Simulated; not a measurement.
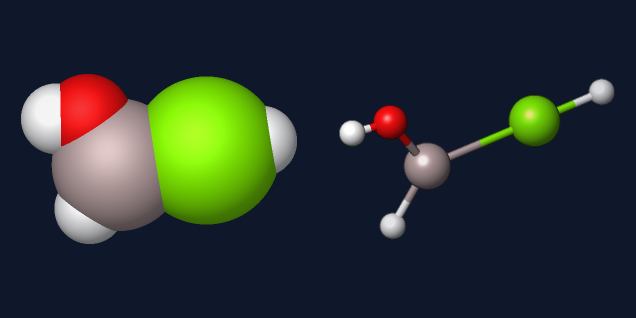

The same structure drawn twice, from different directions. Colours: oxygen red, aluminium light grey, magnesium green, hydrogen white.

Computed geometry: PBE0-D4/def2-TZVP optimisation. No frequency run is at hand to confirm it as a minimum.

What does the picture show?

Formula AlH₃MgO. The point group is Cs. All atoms lie on one plane. Coordination: 1 O bent; 1 Al trigonal planar; 1 Mg linear.

The parts below concern this one geometry. Atoms keep their numbers from picture to picture.

### Electronic properties

No frequency run is at hand to confirm it as a minimum. Method: RKS PBE0-D4/def2-TZVPP.

Predict the main results.

- HOMO energy (Kohn–Sham orbital): −6.24 eV
- LUMO energy (Kohn–Sham orbital): −1.79 eV
- HOMO–LUMO gap: 4.45 eV

### Dipole moment

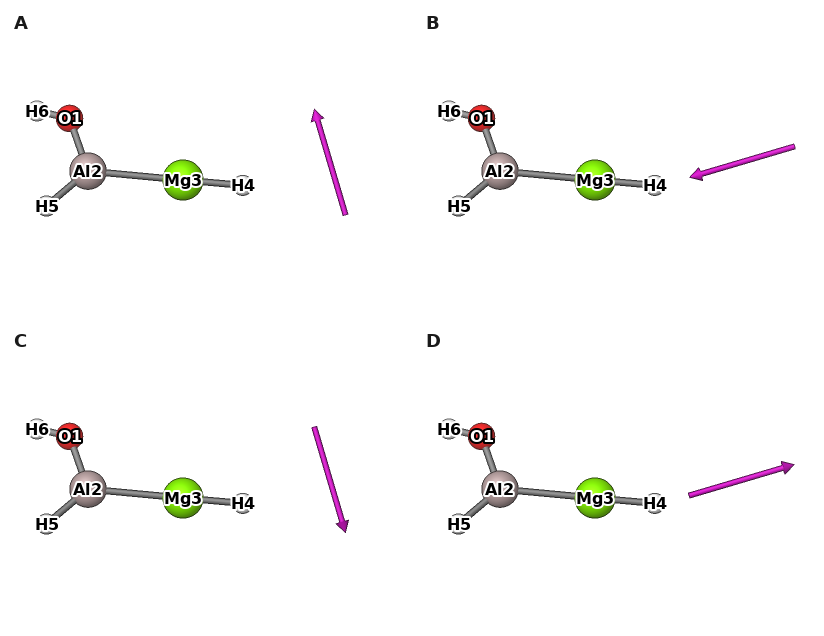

The same molecule four times, each with an arrow. No frequency run is at hand to confirm it as a minimum. Method: RKS PBE0-D4/def2-TZVP.

**Which arrow points along the dipole moment, from the negative to the positive end?**

B. The dipole moment is 1.00 D; it points from the side of H4 to the side of H5 (the outermost atoms at the two ends).

### Charges

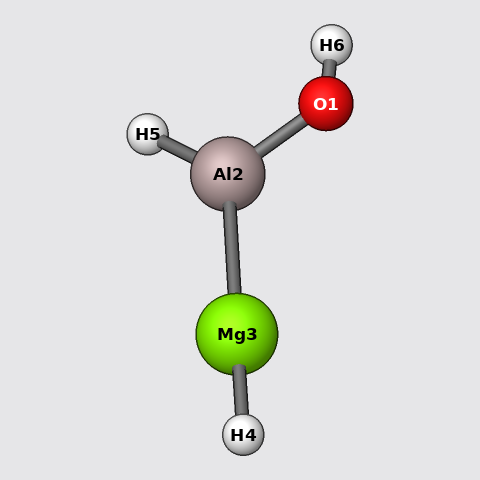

The questions are on Mulliken charges. No frequency run is at hand to confirm it as a minimum. Method: RKS PBE0-D4/def2-TZVP.

**Which atom carries the highest charge (most positive or least negative)?**

Al2 (0.35 e).

**And the lowest?**

O1 (−0.56 e).

List the Mulliken charges.

```
atom  value (e)
  O1      −0.56
 Al2       0.35
 Mg3       0.19
  H4      −0.16
  H5      −0.13
  H6       0.31
```

Mulliken values depend strongly on the basis set and can even reverse the polarity of a bond.

Wall time of the runs with 6 atoms in the input: PBE0-D4/def2-TZVPP, 1.9 s; PBE0-D4/def2-TZVP, 13 s. They ran on 2 threads of Arm Neoverse V2. Launch command: `dft run in.yaml --threads 2 --pin off --events-out ev --progress --plain --max-ram 4352MiB`. The times give a sense of scale, and aren't a controlled comparison. The hosts were shared, so the times are rough. The program was a development build.
